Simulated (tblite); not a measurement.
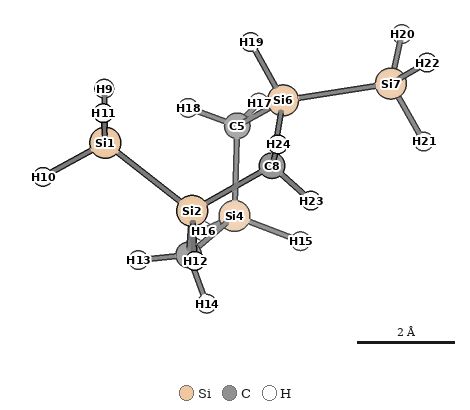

Figure 1. The structure as given in the input (ball-and-stick view, seen at a tilt; atoms are numbered from 1 in the order of the input).

## Geometry relaxation, with input and output: C3H16Si5

C3H16Si5, computed with GFN2-xTB geometry optimisation, gas phase (tblite 0.8.0).

The input:
```
{"job": {"xc": "GFN2-xTB", "basis": "xTB", "kind": "relax"}, "charge": 0, "multiplicity": 1}
Si     2.520200     0.018000     1.987300
Si     1.882400     0.437700    -0.196400
C      1.575100    -1.183500    -1.167400
Si    -0.223900    -1.802000    -1.209200
C     -1.108900    -1.221400     0.365400
Si    -1.256000     0.678300     0.529600
Si    -3.207700     1.460100    -0.437900
C      0.280000     1.471300    -0.287200
H      1.457200    -0.635700     2.795500
H      3.700200    -0.884800     2.061300
H      2.900600     1.253300     2.721600
H      2.921200     1.194700    -0.939500
H      2.207700    -1.963200    -0.742800
H      1.916300    -1.059700    -2.194200
H     -0.919300    -1.257100    -2.386300
H     -0.244400    -3.271000    -1.302100
H     -2.103500    -1.664100     0.402600
H     -0.573900    -1.614700     1.229600
H     -1.170100     0.990500     1.977000
H     -4.415800     0.870900     0.150500
H     -3.285900     1.183600    -1.877400
H     -3.363200     2.912600    -0.300500
H      0.055300     1.664900    -1.337300
H      0.455700     2.447900     0.163200
```

The first line tells a small driver script what to run in tblite; the rest is the geometry in Å.

Launched with:
```bash
OMP_NUM_THREADS=1 python <driver script> task.json out
```

What the program printed:
```
step      E/eV     max force
  0    -630.68914    0.341
  1    -630.69411    0.237
  2    -630.69816    0.145
  3    -630.69851    0.114
  4    -630.69908    0.066
  5    -630.69916    0.056
  6    -630.69928    0.016
  7    -630.69930    0.014
  8    -630.69932    0.007
  9    -630.69932    0.006
 10    -630.69933    0.005
 11    -630.69933    0.006
 12    -630.69934    0.005
 13    -630.69935    0.004
 14    -630.69935    0.004
```

Trajectory as extended XYZ (Å, eV, eV/Å), 9 of the 12 frames kept, from step=0 to step=14:
```
24
Properties=species:S:1:pos:R:3:forces:R:3 step=0 energy=-630.68914
Si    2.5202    0.0180    1.9873    0.0930  -0.0450   0.2900
Si    1.8824    0.4377   -0.1964    0.0050   0.0010   0.0090
C     1.5751   -1.1835   -1.1674   -0.0010   0.0030  -0.0030
Si   -0.2239   -1.8020   -1.2092    0.0010  -0.0010   0.0010
C    -1.1089   -1.2214    0.3654    0.0000   0.0000   0.0010
Si   -1.2560    0.6783    0.5296    0.0000   0.0010   0.0030
Si   -3.2077    1.4601   -0.4379    0.0010  -0.0010   0.0000
C     0.2800    1.4713   -0.2872   -0.0010   0.0000  -0.0020
H     1.4572   -0.6357    2.7955    0.2500   0.1400  -0.1530
H     3.7002   -0.8848    2.0613   -0.2580   0.1970   0.0110
H     2.9006    1.2533    2.7216   -0.0820  -0.2970  -0.1450
H     2.9212    1.1947   -0.9395    0.0000   0.0000  -0.0020
H     2.2077   -1.9632   -0.7428   -0.0010   0.0030  -0.0010
H     1.9163   -1.0597   -2.1942   -0.0010  -0.0020  -0.0010
H    -0.9193   -1.2571   -2.3863   -0.0010   0.0000   0.0000
H    -0.2444   -3.2710   -1.3021   -0.0020  -0.0020  -0.0020
H    -2.1035   -1.6641    0.4026   -0.0010   0.0000  -0.0010
H    -0.5739   -1.6147    1.2296    0.0000   0.0010   0.0010
H    -1.1701    0.9905    1.9770    0.0000   0.0010  -0.0010
H    -4.4158    0.8709    0.1505    0.0000   0.0010  -0.0030
H    -3.2859    1.1836   -1.8774    0.0000   0.0000   0.0010
H    -3.3632    2.9126   -0.3005   -0.0010  -0.0010  -0.0030
H     0.0553    1.6649   -1.3373   -0.0040   0.0020   0.0000
H     0.4557    2.4479    0.1632    0.0000   0.0000  -0.0010
24
Properties=species:S:1:pos:R:3:forces:R:3 step=1 energy=-630.69411
Si    2.5216    0.0174    1.9914    0.0430  -0.0210   0.1290
Si    1.8825    0.4377   -0.1963    0.0160  -0.0070   0.0470
C     1.5751   -1.1835   -1.1674   -0.0010   0.0020   0.0000
Si   -0.2239   -1.8020   -1.2092    0.0020   0.0000   0.0000
C    -1.1089   -1.2214    0.3654    0.0000   0.0000   0.0010
Si   -1.2560    0.6783    0.5296    0.0020   0.0010   0.0010
Si   -3.2077    1.4601   -0.4379    0.0020  -0.0010   0.0000
C     0.2800    1.4713   -0.2872   -0.0010   0.0000   0.0010
H     1.4608   -0.6337    2.7933    0.1830   0.0990  -0.0980
H     3.6966   -0.8820    2.0615   -0.1810   0.1390   0.0190
H     2.8994    1.2491    2.7195   -0.0540  -0.2120  -0.0910
H     2.9212    1.1947   -0.9395    0.0000  -0.0010   0.0000
H     2.2077   -1.9632   -0.7428   -0.0010   0.0030  -0.0010
H     1.9163   -1.0598   -2.1942    0.0000  -0.0010  -0.0020
H    -0.9193   -1.2571   -2.3863   -0.0010  -0.0010   0.0010
H    -0.2445   -3.2710   -1.3021   -0.0020  -0.0020  -0.0020
H    -2.1035   -1.6641    0.4025    0.0000   0.0000  -0.0010
H    -0.5739   -1.6147    1.2296    0.0000   0.0010   0.0010
H    -1.1701    0.9905    1.9770    0.0000   0.0010   0.0010
H    -4.4158    0.8709    0.1505   -0.0010   0.0010  -0.0030
H    -3.2859    1.1836   -1.8773    0.0000   0.0000   0.0010
H    -3.3632    2.9126   -0.3005   -0.0010  -0.0010  -0.0030
H     0.0553    1.6649   -1.3373   -0.0030   0.0010   0.0000
H     0.4557    2.4479    0.1632    0.0000   0.0000  -0.0010
24
Properties=species:S:1:pos:R:3:forces:R:3 step=3 energy=-630.69851
Si    2.5230    0.0167    1.9956   -0.0330   0.0170  -0.1080
Si    1.8834    0.4373   -0.1935    0.0060  -0.0040   0.0240
C     1.5751   -1.1833   -1.1673    0.0030   0.0080   0.0090
Si   -0.2238   -1.8019   -1.2092    0.0020   0.0010   0.0000
C    -1.1089   -1.2214    0.3654    0.0000   0.0000   0.0000
Si   -1.2559    0.6783    0.5296    0.0020   0.0000  -0.0010
Si   -3.2076    1.4600   -0.4378    0.0020  -0.0010   0.0000
C     0.2801    1.4712   -0.2871    0.0090  -0.0050   0.0050
H     1.4696   -0.6291    2.7890    0.0320   0.0070   0.0120
H     3.6881   -0.8754    2.0627   -0.0140   0.0120   0.0260
H     2.8970    1.2390    2.7155    0.0010  -0.0290   0.0140
H     2.9211    1.1946   -0.9394   -0.0060  -0.0070   0.0110
H     2.2076   -1.9630   -0.7428    0.0000  -0.0010  -0.0010
H     1.9163   -1.0598   -2.1943   -0.0010   0.0040   0.0050
H    -0.9194   -1.2572   -2.3863   -0.0010  -0.0010   0.0010
H    -0.2446   -3.2711   -1.3022   -0.0020   0.0000  -0.0010
H    -2.1035   -1.6641    0.4025    0.0000   0.0000   0.0000
H    -0.5739   -1.6147    1.2297    0.0000   0.0000   0.0010
H    -1.1701    0.9906    1.9770    0.0000   0.0010   0.0010
H    -4.4158    0.8709    0.1503   -0.0010   0.0000  -0.0020
H    -3.2859    1.1836   -1.8773    0.0000  -0.0010   0.0010
H    -3.3633    2.9125   -0.3006   -0.0010  -0.0010  -0.0020
H     0.0552    1.6649   -1.3372    0.0040  -0.0040   0.0040
H     0.4556    2.4479    0.1631   -0.0010   0.0010  -0.0010
24
Properties=species:S:1:pos:R:3:forces:R:3 step=5 energy=-630.69916
Si    2.5210    0.0177    1.9892    0.0000   0.0020  -0.0010
Si    1.8836    0.4372   -0.1924   -0.0190   0.0090  -0.0520
C     1.5753   -1.1827   -1.1667   -0.0010  -0.0040   0.0010
Si   -0.2236   -1.8018   -1.2091    0.0010   0.0000   0.0020
C    -1.1089   -1.2214    0.3655    0.0010   0.0000   0.0010
Si   -1.2557    0.6783    0.5296    0.0000   0.0000   0.0030
Si   -3.2075    1.4599   -0.4378    0.0000   0.0000   0.0000
C     0.2807    1.4709   -0.2867   -0.0020   0.0020   0.0030
H     1.4735   -0.6278    2.7892    0.0090  -0.0010   0.0090
H     3.6856   -0.8734    2.0648   -0.0010   0.0010   0.0110
H     2.8966    1.2351    2.7159    0.0010  -0.0100   0.0070
H     2.9207    1.1940   -0.9385    0.0020  -0.0020   0.0070
H     2.2076   -1.9631   -0.7429    0.0010   0.0000   0.0010
H     1.9162   -1.0594   -2.1938   -0.0010   0.0070   0.0070
H    -0.9195   -1.2573   -2.3862    0.0000   0.0000   0.0010
H    -0.2448   -3.2711   -1.3024    0.0000   0.0020  -0.0010
H    -2.1035   -1.6641    0.4025    0.0000   0.0010   0.0000
H    -0.5739   -1.6147    1.2297   -0.0010   0.0000   0.0010
H    -1.1701    0.9907    1.9771    0.0000   0.0010   0.0000
H    -4.4159    0.8709    0.1501    0.0000   0.0000  -0.0020
H    -3.2859    1.1835   -1.8772    0.0010  -0.0010   0.0000
H    -3.3634    2.9124   -0.3008    0.0000  -0.0010  -0.0020
H     0.0555    1.6646   -1.3369    0.0070  -0.0060   0.0040
H     0.4556    2.4480    0.1630    0.0010   0.0000   0.0010
24
Properties=species:S:1:pos:R:3:forces:R:3 step=7 energy=-630.69930
Si    2.5205    0.0181    1.9872    0.0010  -0.0020   0.0010
Si    1.8825    0.4376   -0.1953   -0.0010  -0.0020   0.0010
C     1.5752   -1.1829   -1.1665   -0.0040  -0.0080  -0.0060
Si   -0.2236   -1.8018   -1.2090   -0.0040  -0.0020   0.0000
C    -1.1089   -1.2214    0.3655    0.0000   0.0000   0.0010
Si   -1.2557    0.6783    0.5299   -0.0030  -0.0010   0.0020
Si   -3.2074    1.4599   -0.4378    0.0000   0.0000   0.0000
C     0.2805    1.4710   -0.2865   -0.0090   0.0040  -0.0010
H     1.4752   -0.6275    2.7899    0.0030  -0.0020   0.0050
H     3.6849   -0.8728    2.0662    0.0010   0.0000   0.0040
H     2.8967    1.2334    2.7166    0.0010  -0.0020   0.0040
H     2.9209    1.1938   -0.9378    0.0110   0.0070  -0.0060
H     2.2076   -1.9631   -0.7429    0.0020   0.0010   0.0020
H     1.9162   -1.0588   -2.1933    0.0010   0.0010  -0.0050
H    -0.9195   -1.2573   -2.3860    0.0010   0.0010   0.0010
H    -0.2448   -3.2709   -1.3025    0.0000   0.0000  -0.0010
H    -2.1035   -1.6640    0.4025    0.0000   0.0010   0.0000
H    -0.5739   -1.6147    1.2299    0.0000   0.0000   0.0010
H    -1.1701    0.9908    1.9772    0.0010   0.0010   0.0010
H    -4.4159    0.8710    0.1499    0.0000   0.0000  -0.0010
H    -3.2858    1.1834   -1.8772    0.0010  -0.0010  -0.0010
H    -3.3634    2.9123   -0.3010    0.0000   0.0000  -0.0020
H     0.0560    1.6641   -1.3365   -0.0030   0.0010  -0.0050
H     0.4556    2.4480    0.1631    0.0010   0.0020   0.0020
24
Properties=species:S:1:pos:R:3:forces:R:3 step=8 energy=-630.69932
Si    2.5205    0.0180    1.9871    0.0000  -0.0010  -0.0010
Si    1.8822    0.4377   -0.1959    0.0040   0.0000   0.0060
C     1.5750   -1.1833   -1.1668    0.0000   0.0010  -0.0020
Si   -0.2237   -1.8019   -1.2089   -0.0030  -0.0020   0.0000
C    -1.1089   -1.2213    0.3656    0.0000   0.0000   0.0010
Si   -1.2558    0.6783    0.5300   -0.0030   0.0000   0.0020
Si   -3.2074    1.4599   -0.4379    0.0000   0.0000  -0.0010
C     0.2801    1.4712   -0.2865    0.0000   0.0010  -0.0020
H     1.4755   -0.6276    2.7903    0.0030  -0.0010   0.0040
H     3.6849   -0.8728    2.0665    0.0010   0.0000   0.0030
H     2.8968    1.2332    2.7169    0.0010  -0.0020   0.0030
H     2.9215    1.1941   -0.9380    0.0040   0.0020  -0.0030
H     2.2077   -1.9630   -0.7428    0.0010   0.0000   0.0000
H     1.9162   -1.0586   -2.1934    0.0000  -0.0020  -0.0050
H    -0.9194   -1.2573   -2.3860   -0.0010   0.0010   0.0000
H    -0.2449   -3.2709   -1.3025   -0.0010  -0.0020  -0.0010
H    -2.1035   -1.6640    0.4025    0.0000   0.0000   0.0000
H    -0.5739   -1.6147    1.2299    0.0000   0.0000   0.0010
H    -1.1701    0.9908    1.9772    0.0000   0.0010   0.0020
H    -4.4158    0.8709    0.1499    0.0000   0.0000  -0.0010
H    -3.2858    1.1834   -1.8772    0.0010  -0.0010   0.0000
H    -3.3634    2.9123   -0.3011    0.0000   0.0000  -0.0020
H     0.0560    1.6640   -1.3367   -0.0050   0.0030  -0.0030
H     0.4557    2.4481    0.1632    0.0000   0.0020   0.0000
24
Properties=species:S:1:pos:R:3:forces:R:3 step=10 energy=-630.69933
Si    2.5204    0.0180    1.9870    0.0010   0.0000   0.0020
Si    1.8822    0.4377   -0.1960    0.0030   0.0030  -0.0020
C     1.5749   -1.1835   -1.1671    0.0020   0.0050   0.0000
Si   -0.2240   -1.8020   -1.2089    0.0010   0.0000   0.0000
C    -1.1089   -1.2213    0.3657    0.0000   0.0000   0.0010
Si   -1.2561    0.6783    0.5302    0.0010   0.0020   0.0000
Si   -3.2074    1.4599   -0.4379   -0.0010   0.0000  -0.0010
C     0.2798    1.4714   -0.2866    0.0040  -0.0010  -0.0020
H     1.4759   -0.6277    2.7907    0.0020  -0.0020   0.0030
H     3.6849   -0.8727    2.0669    0.0010  -0.0010   0.0010
H     2.8968    1.2328    2.7173    0.0010  -0.0010   0.0020
H     2.9220    1.1944   -0.9382   -0.0020  -0.0020   0.0020
H     2.2078   -1.9630   -0.7427   -0.0010   0.0010  -0.0020
H     1.9162   -1.0587   -2.1938   -0.0010  -0.0030  -0.0020
H    -0.9195   -1.2572   -2.3859   -0.0020   0.0010   0.0000
H    -0.2449   -3.2710   -1.3026   -0.0010  -0.0030  -0.0010
H    -2.1035   -1.6640    0.4025   -0.0010   0.0000   0.0010
H    -0.5740   -1.6147    1.2300    0.0000   0.0000   0.0010
H    -1.1700    0.9909    1.9774    0.0000   0.0010   0.0020
H    -4.4159    0.8709    0.1497   -0.0010   0.0000  -0.0010
H    -3.2857    1.1832   -1.8773    0.0010  -0.0010  -0.0010
H    -3.3634    2.9123   -0.3013    0.0000   0.0000  -0.0020
H     0.0557    1.6642   -1.3369   -0.0040   0.0030   0.0010
H     0.4557    2.4483    0.1633   -0.0020  -0.0010  -0.0020
24
Properties=species:S:1:pos:R:3:forces:R:3 step=12 energy=-630.69934
Si    2.5205    0.0179    1.9870    0.0010  -0.0010   0.0030
Si    1.8825    0.4380   -0.1961   -0.0010   0.0020  -0.0050
C     1.5749   -1.1833   -1.1674   -0.0010   0.0020   0.0000
Si   -0.2242   -1.8022   -1.2089    0.0050   0.0020   0.0010
C    -1.1089   -1.2213    0.3659    0.0000   0.0000  -0.0010
Si   -1.2562    0.6784    0.5304    0.0050   0.0010  -0.0010
Si   -3.2075    1.4599   -0.4381    0.0000   0.0000   0.0000
C     0.2798    1.4716   -0.2870    0.0010  -0.0010   0.0000
H     1.4766   -0.6280    2.7915    0.0010  -0.0010   0.0010
H     3.6851   -0.8728    2.0674    0.0010  -0.0010   0.0000
H     2.8970    1.2324    2.7178    0.0010   0.0000   0.0010
H     2.9224    1.1946   -0.9384   -0.0030  -0.0020   0.0030
H     2.2078   -1.9628   -0.7428   -0.0020   0.0020  -0.0030
H     1.9161   -1.0590   -2.1943   -0.0020  -0.0020   0.0020
H    -0.9196   -1.2570   -2.3859   -0.0010   0.0000   0.0010
H    -0.2451   -3.2713   -1.3028   -0.0010   0.0010   0.0000
H    -2.1035   -1.6640    0.4026    0.0000   0.0000   0.0010
H    -0.5740   -1.6147    1.2302   -0.0010   0.0000   0.0000
H    -1.1700    0.9911    1.9777    0.0000   0.0000   0.0000
H    -4.4159    0.8708    0.1495   -0.0010   0.0000  -0.0010
H    -3.2854    1.1830   -1.8774    0.0010  -0.0010  -0.0010
H    -3.3635    2.9123   -0.3017    0.0000   0.0000  -0.0020
H     0.0549    1.6646   -1.3372   -0.0010   0.0010   0.0040
H     0.4555    2.4484    0.1631   -0.0020  -0.0020  -0.0030
24
Properties=species:S:1:pos:R:3:forces:R:3 step=14 energy=-630.69935
Si    2.5206    0.0177    1.9871    0.0010  -0.0010   0.0000
Si    1.8826    0.4382   -0.1964   -0.0020  -0.0010   0.0010
C     1.5749   -1.1830   -1.1676   -0.0020  -0.0010   0.0000
Si   -0.2240   -1.8022   -1.2089    0.0010   0.0010   0.0010
C    -1.1089   -1.2213    0.3660    0.0010   0.0000  -0.0010
Si   -1.2560    0.6785    0.5305    0.0020  -0.0010   0.0000
Si   -3.2076    1.4598   -0.4382    0.0020  -0.0010   0.0000
C     0.2798    1.4716   -0.2871   -0.0010   0.0000   0.0010
H     1.4770   -0.6282    2.7920    0.0010  -0.0010   0.0000
H     3.6853   -0.8728    2.0678    0.0010   0.0000  -0.0010
H     2.8971    1.2321    2.7182    0.0000   0.0000   0.0000
H     2.9225    1.1946   -0.9383    0.0000   0.0000   0.0000
H     2.2077   -1.9626   -0.7431    0.0000   0.0010  -0.0010
H     1.9159   -1.0594   -2.1946   -0.0010   0.0000   0.0010
H    -0.9198   -1.2569   -2.3858    0.0000  -0.0010   0.0020
H    -0.2453   -3.2714   -1.3029   -0.0010   0.0040   0.0000
H    -2.1035   -1.6639    0.4028    0.0010   0.0010   0.0010
H    -0.5740   -1.6147    1.2304   -0.0010   0.0010   0.0000
H    -1.1699    0.9912    1.9779    0.0000   0.0000  -0.0020
H    -4.4160    0.8707    0.1493   -0.0010   0.0000  -0.0010
H    -3.2852    1.1828   -1.8775    0.0010  -0.0010   0.0000
H    -3.3635    2.9123   -0.3020   -0.0010   0.0000  -0.0020
H     0.0543    1.6649   -1.3371    0.0000   0.0000   0.0010
H     0.4553    2.4484    0.1629    0.0000   0.0000  -0.0010
```

Results in brief:

- outcome: converged
- total energy: −630.6993 eV
- hardware: 1 CPU thread, shared host
- peak memory: 0.2 GiB

The GFN2-xTB geometry optimisation behind this (24 atoms in its input) took 0.32 s of wall time on one thread of Arm Neoverse N1. The machine was shared with other jobs, which can slow a run.
